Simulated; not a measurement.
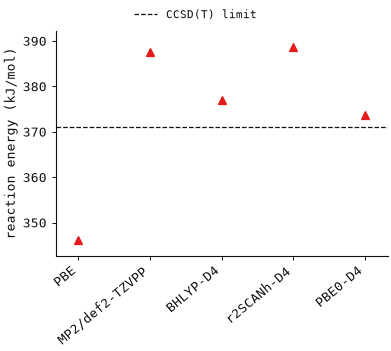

Electronic reaction energy of C₃H₁₁NSi (C[Si](C)(C)N) → C₂H₆Si (C[Si]C) [singlet] + CH₅N (CN) (SMILES in brackets) at several levels (functionals in def2-TZVPP unless a basis is named), isolated molecules at PBE0-D4 triple-zeta geometries, minima by their frequencies, no zero-point or thermal terms. The line is frozen-core CCSD(T) at the basis limit (MP2 extrapolated from triple and quadruple zeta, plus CCSD(T) less MP2 in a smaller set). No dispersion term is added to PBE. The distance of MP2/def2-TZVPP to the limit includes basis error. The limit lies 6.7 kJ/mol from CCSD(T)/def2-TZVPP, so the line itself is uncertain by a part of that.

**What do zero-point energy and temperature add?**

Zero-point change −3.5 kJ/mol; at 298.15 K and 1 bar the CCSD(T) limit plus thermal terms gives an enthalpy of reaction of 369.2 and a free energy of 321.2 kJ/mol (harmonic PBE0-D4 modes, ideal gas).

**Give the values.**

| level | kJ/mol | less CCSD(T) limit |
| --- | --- | --- |
| PBE | 346.1 | −24.9 |
| MP2/def2-TZVPP | 387.5 | 16.5 |
| BHLYP-D4 | 377.1 | 6.0 |
| r2SCANh-D4 | 388.8 | 17.7 |
| PBE0-D4 | 373.7 | 2.6 |
| CCSD(T) limit | 371.1 | 0.0 |
